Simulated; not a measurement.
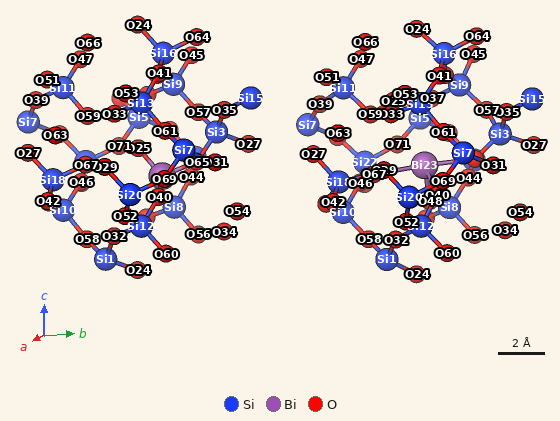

Two geometries of a defect cell of composition Si$_{22}$BiO$_{48}$ (cell charge −1), drawn at one scale. One is the start of a relaxation, the other its converged end. The picture is a ball-and-stick view of the atoms within 5.8 Å of the atom that moves most (axes of the cell of the calculation (origin shifted)), seen slightly off an axis.

All numbers below come from DFT, PBEsol, PAW, plane waves. Set-up: plane-wave cutoff 420 eV; k-point mesh 1 × 1 × 1; mesh shifted by (0.25, 0.25, 0.25); collinear spin; atoms relaxed in a fixed cell; force threshold 0.03 eV/Å; at most 80 steps.

Q: Which of the two is the end point?

A: The right one is the relaxed one. After 21 geometry steps the energy has fallen by 19.958 eV per cell of the calculation. Largest force component: 21 eV/Å at the start, 0.014 eV/Å at the end. The largest move is that of an O atom, 2.41 Å along [0 −1 2]. By element the largest moves are O 2.41 Å, Bi 0.90 Å, Si 0.28 Å. The cell doesn't change. Among the contacts that change: Bi–O 1.606 → 3.169 Å, O–O 2.662 → 1.415 Å, Bi–O 3.566 → 2.389 Å, O–O 2.661 → 1.490 Å. New bonds form, among them: Bi–O (3.57 → 2.39 Å), O–O (2.66 → 1.42 Å), O–O (2.66 → 1.49 Å). Bonds break, among them: Bi–O (1.61 → 3.17 Å). Among the angles between lasting bonds that change: O–Bi–O 109.9° → 85.3°, O–Bi–O 107.6° → 84.1°, O–Bi–O 109.1° → 89.8°. The program noted that the starting moments weren't kept. The run may lie on a higher electronic state than the lowest, so the end point isn't shown to be the ground-state structure. The run took 27 s on 1 × NVIDIA GB200 with 8 threads of Arm Neoverse-V2, peak memory 2 GiB.

Limits of the set-up: the cell is charged, on a uniform background, and energies carry no finite-size correction.
